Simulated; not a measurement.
Geometry relaxation, with input and output: CH5GeO

System: CH5GeO, multiplicity 2.
Method: wB97X-V/def2-SVP, UKS.

Figures and captions count atoms from 1; the log counts them from 0 in places.

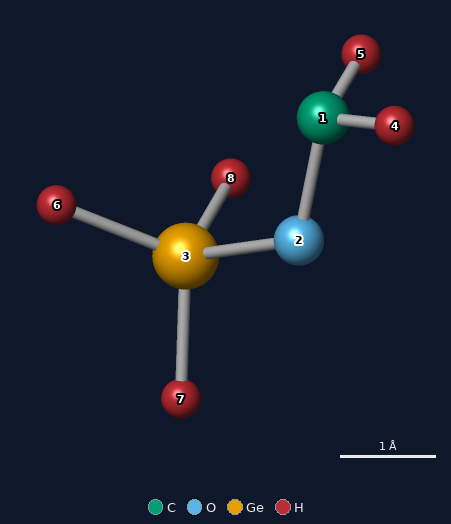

The starting structure (ball-and-stick view, seen at a tilt; atoms are numbered from 1 in the order of the input). Sticks mark near contacts.

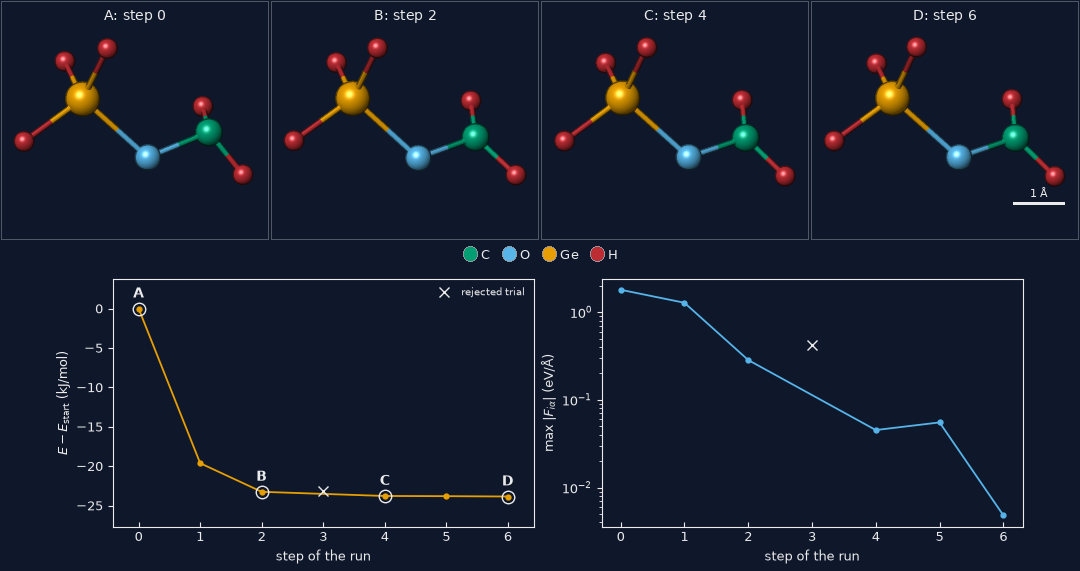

Frames of the relaxation (ball-and-stick view, seen at a tilt) above the curves, on which the letters mark them (the first geometry is step 0 here and step 1 in the log).

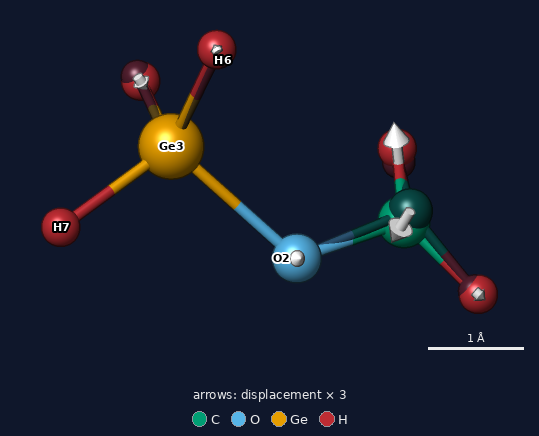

Start (faint) and end (solid) with the displacements as white arrows, magnified 3 times (ball-and-stick view, seen at a tilt). The two geometries are laid on each other by the best rigid fit. The largest moves after the best rigid fit, 0.17 Å, are those of C1 and H5. By element the largest moves are C 0.17 Å, H 0.16 Å, O 0.06 Å, Ge 0.02 Å. Distances before and after: C1–O2 1.406 → 1.354 Å, O2–Ge3 1.779 → 1.798 Å, Ge3–H6 1.542 → 1.535 Å, Ge3–H8 1.542 → 1.537 Å. Among the angles that change: H4–C1–H5 108.0° → 119.8°, O2–C1–H4 108.1° → 114.9°, O2–C1–H5 112.2° → 118.9°. Over 6 geometry steps the energy falls by 23.8 kJ/mol. The largest force component goes from 1.8 to 0.0048 eV/Å. The line search rejected the trial step at point 3 (counted from 0) and went back. (Atoms are counted from 1 in the order of the input.)

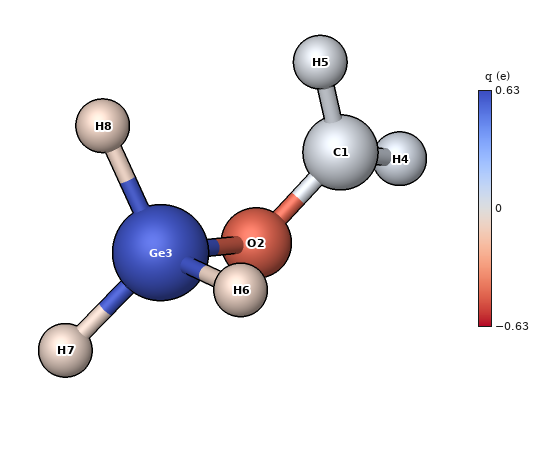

Mulliken charges, as the colour of each atom (ball-and-stick view, seen at a tilt; atoms are numbered from 1 in the order of the input). By element: C +0.03, O −0.46, Ge +0.60 and H −0.09 to +0.04 e.

The input that produced these results follows, with the program's output.

The input:
```yaml
crystal:
  periodic: [false, false, false]
  atoms:
    - symbol: C
      position_ang: [-0.461600, 0.939500, -0.879600]
    - symbol: O
      position_ang: [-0.657300, -0.383600, -0.447300]
    - symbol: Ge
      position_ang: [0.409500, -1.004400, 0.834300]
    - symbol: H
      position_ang: [-1.194400, 1.152600, -1.661500]
    - symbol: H
      position_ang: [-0.607700, 1.666800, -0.069200]
    - symbol: H
      position_ang: [1.870200, -0.939000, 0.345100]
    - symbol: H
      position_ang: [-0.054100, -2.444000, 1.070300]
    - symbol: H
      position_ang: [0.242900, -0.128600, 2.092200]
basis:
  gaussian: {orbitals: def2-SVP}
hamiltonian: {xc: {name: wB97X-V}}
total_charge: 0
relax: {}
magnetization: {spin_polarized: true, initial_magnetization: 1}
```

Run as:
```bash
dft run molecule.yaml --threads 1 --pin off --max-ram 3480MiB --events-out events.jsonl --progress --plain --runs-dir runs
```

Log:
```
The last accepted step is kept in runs//last_step.txt (removed where the run ends without a failure and the disk answers)
Functional definition: wB97X-V
  name "wB97X-V"
  parameter omega = 0.3/bohr
  parameter cx = 0.167
  parameter cx1 = 0.603
  parameter cx2 = 1.194
  parameter css0 = 0.556
  parameter css1 = -0.257
  parameter cos0 = 1.219
  parameter cos1 = -1.850
  parameter b = 6.0
  parameter c = 0.01
  exchange = spin_sum(e_x_unif_sr(omega)*poly(b97_u_x, 1 - cx, cx1, cx2)) + cx*exact_x_sr(omega) + exact_x_lr(omega)
  correlation = spin_sum(e_c_pw_same_spin*poly(b97_u_same, css0, css1))
      + integral(e_c_pw_opposite_spin*poly(b97_u_opposite, cos0, cos1)) + vv10(b, c)
921 factors; integrals over basis functions are off by at most 3.1e-4 eV
263 factors; integrals over basis functions are off by at most 5.1e-7 eV
mean field evaluation 1: about -59663.9392 eV, gradient 2.4e1 eV
mean field evaluation 2: about -59663.7592 eV, gradient 2.6e1 eV
mean field evaluation 4: about -59665.9903 eV, gradient 1.1e0 eV
mean field evaluation 8: about -59666.0138 eV, gradient 5.8e-2 eV
mean field evaluation 16: about -59666.0139 eV, gradient 4.1e-5 eV
mean field -59666.01389960 eV, -2192.6855677334 hartree, gradient 4.1e-5 eV, S^2 0.752616; 0 other end points of the search recorded, 0 dependent functions left out
the calculation of the forces begins
reference -59666.01389803 eV, -2192.6855676759 hartree; 26, 25 occupied and 59, 60 virtual orbitals, 921 factors
relax step   1: F+E_penalty+E_count = -59666.01389960 eV  Δ(F+E_penalty+E_count) = +0.000e0 eV  max|allowed force component| = 1.800e0 eV/Å  Δτ_max = 0.0000 Å  (30 SCF iters, accepted)
these checks for a lower state are left out or cut short: starts, cluster_reference, orbital_swaps, neighbouring_geometries, increment
921 factors; integrals over basis functions are off by at most 3.2e-4 eV
263 factors; integrals over basis functions are off by at most 5.2e-7 eV
mean field -59666.21728273 eV, -2192.6930419255 hartree, gradient 8.4e-6 eV, S^2 0.752975; 0 other end points of the search recorded, 0 dependent functions left out
the calculation of the forces begins
reference -59666.21728115 eV, -2192.6930418676 hartree; 26, 25 occupied and 59, 60 virtual orbitals, 921 factors
relax step   2: F+E_penalty+E_count = -59666.21728273 eV  Δ(F+E_penalty+E_count) = -2.034e-1 eV  max|allowed force component| = 1.280e0 eV/Å  Δτ_max = 0.1149 Å  (34 SCF iters, accepted)
these checks for a lower state are left out or cut short: starts, cluster_reference, orbital_swaps, neighbouring_geometries, increment
921 factors; integrals over basis functions are off by at most 3.2e-4 eV
263 factors; integrals over basis functions are off by at most 5.1e-7 eV
mean field -59666.25490028 eV, -2192.6944243450 hartree, gradient 7.0e-5 eV, S^2 0.753052; 0 other end points of the search recorded, 0 dependent functions left out
the calculation of the forces begins
reference -59666.25489870 eV, -2192.6944242872 hartree; 26, 25 occupied and 59, 60 virtual orbitals, 921 factors
relax step   3: F+E_penalty+E_count = -59666.25490028 eV  Δ(F+E_penalty+E_count) = -3.762e-2 eV  max|allowed force component| = 2.846e-1 eV/Å  Δτ_max = 0.0371 Å  (31 SCF iters, accepted)
these checks for a lower state are left out or cut short: starts, cluster_reference, orbital_swaps, neighbouring_geometries, increment
921 factors; integrals over basis functions are off by at most 3.2e-4 eV
263 factors; integrals over basis functions are off by at most 5.2e-7 eV
mean field evaluation 32: about -59666.2378 eV, gradient 4.8e-2 eV
mean field -59666.25431649 eV, -2192.6944028912 hartree, gradient 2.2e-5 eV, S^2 0.753079; 0 other end points of the search recorded, 0 dependent functions left out
the calculation of the forces begins
reference -59666.25431491 eV, -2192.6944028333 hartree; 26, 25 occupied and 59, 60 virtual orbitals, 921 factors
relax step   4: F+E_penalty+E_count = -59666.25431649 eV  Δ(F+E_penalty+E_count) = +5.838e-4 eV  max|allowed force component| = 4.209e-1 eV/Å  Δτ_max = 0.0902 Å  (32 SCF iters, rejected (line search))
these checks for a lower state are left out or cut short: starts, cluster_reference, orbital_swaps, neighbouring_geometries, increment
921 factors; integrals over basis functions are off by at most 3.2e-4 eV
263 factors; integrals over basis functions are off by at most 5.2e-7 eV
mean field -59666.26039131 eV, -2192.6946261367 hartree, gradient 6.2e-5 eV, S^2 0.753049; 0 other end points of the search recorded, 0 dependent functions left out
the calculation of the forces begins
reference -59666.26038974 eV, -2192.6946260790 hartree; 26, 25 occupied and 59, 60 virtual orbitals, 921 factors
relax step   5: F+E_penalty+E_count = -59666.26039131 eV  Δ(F+E_penalty+E_count) = -5.491e-3 eV  max|allowed force component| = 4.527e-2 eV/Å  Δτ_max = 0.0383 Å  (30 SCF iters, accepted)
these checks for a lower state are left out or cut short: starts, cluster_reference, orbital_swaps, neighbouring_geometries, increment
921 factors; integrals over basis functions are off by at most 3.2e-4 eV
263 factors; integrals over basis functions are off by at most 5.1e-7 eV
mean field -59666.26063422 eV, -2192.6946350635 hartree, gradient 6.3e-5 eV, S^2 0.753055; 0 other end points of the search recorded, 0 dependent functions left out
the calculation of the forces begins
reference -59666.26063265 eV, -2192.6946350058 hartree; 26, 25 occupied and 59, 60 virtual orbitals, 921 factors
relax step   6: F+E_penalty+E_count = -59666.26063422 eV  Δ(F+E_penalty+E_count) = -2.429e-4 eV  max|allowed force component| = 5.530e-2 eV/Å  Δτ_max = 0.0175 Å  (31 SCF iters, accepted)
these checks for a lower state are left out or cut short: starts, cluster_reference, orbital_swaps, neighbouring_geometries, increment
921 factors; integrals over basis functions are off by at most 3.2e-4 eV
263 factors; integrals over basis functions are off by at most 5.1e-7 eV
mean field -59666.26108449 eV, -2192.6946516105 hartree, gradient 1.7e-5 eV, S^2 0.753060; 0 other end points of the search recorded, 0 dependent functions left out
the calculation of the forces begins
reference -59666.26108292 eV, -2192.6946515529 hartree; 26, 25 occupied and 59, 60 virtual orbitals, 921 factors
relax step   7: F+E_penalty+E_count = -59666.26108449 eV  Δ(F+E_penalty+E_count) = -4.503e-4 eV  max|allowed force component| = 4.826e-3 eV/Å  Δτ_max = 0.0127 Å  (28 SCF iters, accepted)
921 factors; integrals over basis functions are off by at most 3.2e-4 eV
263 factors; integrals over basis functions are off by at most 5.1e-7 eV
mean field evaluation 64: about -59666.2611 eV, gradient 1.1e-2 eV
mean field -59666.26108449 eV, -2192.6946516105 hartree, gradient 1.7e-5 eV, S^2 0.753060; 1 other end points of the search recorded, 0 dependent functions left out
the calculation of the forces begins
reference -59666.26108292 eV, -2192.6946515529 hartree; 26, 25 occupied and 59, 60 virtual orbitals, 921 factors
Total energy: -59666.26108292 eV, -2192.6946515529 hartree
Atom 0 at    -0.615102     0.911994    -0.826509 Å, force     0.002830    -0.000590     0.001675 eV/Å
Atom 1 at    -0.626458    -0.399366    -0.491076 Å, force    -0.000358     0.004826    -0.002364 eV/Å
Atom 2 at     0.424217    -1.003746     0.836648 Å, force     0.001259    -0.000536     0.001301 eV/Å
Atom 3 at    -1.221999     1.168826    -1.701019 Å, force    -0.002809    -0.001332    -0.000771 eV/Å
Atom 4 at    -0.446428     1.661019    -0.037830 Å, force     0.000026    -0.002250    -0.000297 eV/Å
Atom 5 at     1.885971    -0.931325     0.373971 Å, force    -0.000207    -0.000026     0.000223 eV/Å
Atom 6 at    -0.041091    -2.441314     1.067253 Å, force    -0.000580    -0.000732    -0.000435 eV/Å
Atom 7 at     0.188390    -0.106788     2.062863 Å, force    -0.000160     0.000642     0.000668 eV/Å
Dipole moment:     0.153618    -0.025417     0.283076 e Å
```

Trajectory as extended XYZ (Å, eV, eV/Å), 7 frames, from step=1 to step=7:
```
8
Properties=species:S:1:pos:R:3:forces:R:3 step=1 energy=-59666.01390
C    -0.4616    0.9395   -0.8796   -1.8004  -1.6329   0.9917
O    -0.6573   -0.3836   -0.4473    0.4814   1.4786  -0.9247
Ge    0.4095   -1.0044    0.8343    0.4478  -0.1835   0.4239
H    -1.1944    1.1526   -1.6615    0.2972   0.0366  -0.7673
H    -0.6077    1.6668   -0.0692    0.7413   0.3294   0.3182
H     1.8702   -0.9390    0.3451   -0.1117  -0.0331   0.0109
H    -0.0541   -2.4440    1.0703   -0.0131   0.0246  -0.0038
H     0.2429   -0.1286    2.0922   -0.0424  -0.0197  -0.0489
8
Properties=species:S:1:pos:R:3:forces:R:3 step=2 energy=-59666.21728
C    -0.5688    0.9238   -0.8415   -0.6164  -0.6234   0.4449
O    -0.6507   -0.4083   -0.4670    0.0717   1.2802  -0.4823
Ge    0.4230   -1.0015    0.8373    0.1172  -0.1460   0.1730
H    -1.1840    1.1661   -1.7353    0.3544  -0.1266   0.3590
H    -0.5295    1.6836   -0.0172    0.0937  -0.4190  -0.4558
H     1.8770   -0.9442    0.3455   -0.0201   0.0199   0.0106
H    -0.0413   -2.4391    1.0781    0.0007   0.0000   0.0053
H     0.2218   -0.1209    2.0844   -0.0013   0.0150  -0.0546
8
Properties=species:S:1:pos:R:3:forces:R:3 step=3 energy=-59666.25490
C    -0.5990    0.9123   -0.8232   -0.2014   0.0491   0.0978
O    -0.6488   -0.4014   -0.4774    0.0329   0.2517  -0.0949
Ge    0.4213   -1.0023    0.8339    0.0395  -0.0629   0.0759
H    -1.1737    1.1646   -1.7312    0.1552  -0.0331   0.2333
H    -0.5002    1.6648   -0.0101   -0.0118  -0.2174  -0.2846
H     1.8756   -0.9327    0.3483   -0.0016  -0.0037  -0.0080
H    -0.0422   -2.4396    1.0772    0.0026   0.0137  -0.0028
H     0.2145   -0.1063    2.0669   -0.0153   0.0026  -0.0168
8
Properties=species:S:1:pos:R:3:forces:R:3 step=4 energy=-59666.25432 accepted=F
C    -0.6275    0.9298   -0.8333    0.1459  -0.4209   0.1878
O    -0.6300   -0.3782   -0.4582   -0.0367   0.2279  -0.1138
Ge    0.4271   -1.0188    0.8490   -0.0211   0.1934  -0.0508
H    -1.2180    1.1534   -1.7219   -0.1044   0.0045  -0.1312
H    -0.4585    1.7072   -0.0780    0.0287   0.0249   0.1125
H     1.8861   -0.9322    0.3775   -0.0037  -0.0228   0.0033
H    -0.0357   -2.4612    1.0567   -0.0138   0.0237  -0.0192
H     0.2039   -0.1407    2.0924    0.0051  -0.0307   0.0115
8
Properties=species:S:1:pos:R:3:forces:R:3 step=5 energy=-59666.26039
C    -0.6136    0.9145   -0.8264   -0.0052   0.0384   0.0226
O    -0.6307   -0.3931   -0.4804    0.0075  -0.0301   0.0011
Ge    0.4274   -1.0001    0.8399   -0.0174  -0.0453  -0.0028
H    -1.2033    1.1607   -1.7158   -0.0023   0.0137   0.0009
H    -0.4723    1.6685   -0.0361    0.0021  -0.0035  -0.0252
H     1.8848   -0.9389    0.3615   -0.0027   0.0216   0.0179
H    -0.0442   -2.4366    1.0644    0.0026  -0.0080   0.0081
H     0.1992   -0.1156    2.0772    0.0155   0.0132  -0.0225
8
Properties=species:S:1:pos:R:3:forces:R:3 step=6 energy=-59666.26063
C    -0.6161    0.9140   -0.8263    0.0147  -0.0044   0.0107
O    -0.6283   -0.3955   -0.4858   -0.0077  -0.0360  -0.0072
Ge    0.4232   -1.0081    0.8375    0.0183   0.0553   0.0004
H    -1.2142    1.1657   -1.7079   -0.0105   0.0027  -0.0085
H    -0.4573    1.6658   -0.0389    0.0051   0.0111   0.0103
H     1.8848   -0.9281    0.3753    0.0000  -0.0267  -0.0140
H    -0.0453   -2.4452    1.0656    0.0040   0.0093  -0.0031
H     0.2007   -0.1092    2.0648   -0.0238  -0.0113   0.0113
8
Properties=species:S:1:pos:R:3:forces:R:3 step=7 energy=-59666.26108
C    -0.6151    0.9120   -0.8265    0.0028  -0.0006   0.0017
O    -0.6265   -0.3994   -0.4911   -0.0004   0.0048  -0.0024
Ge    0.4242   -1.0037    0.8366    0.0013  -0.0005   0.0013
H    -1.2220    1.1688   -1.7010   -0.0028  -0.0013  -0.0008
H    -0.4464    1.6610   -0.0378    0.0000  -0.0022  -0.0003
H     1.8860   -0.9313    0.3740   -0.0002   0.0000   0.0002
H    -0.0411   -2.4413    1.0673   -0.0006  -0.0007  -0.0004
H     0.1884   -0.1068    2.0629   -0.0002   0.0006   0.0007
```

Summary:

| quantity | value |
| --- | --- |
| outcome | converged |
| total energy | −2192.694652 hartree |
| basis functions | 85 |
| largest force | 0.005 eV/Å |
| ⟨S²⟩ | 0.753 |
| SCF solution under orbital rotations | stable |
| dipole moment | 1.55 D |
| hardware | 1 thread of Arm Neoverse V1, 24 GiB of memory available, shared host |
| wall time | 2 min |
| peak memory | 0.36 GiB |
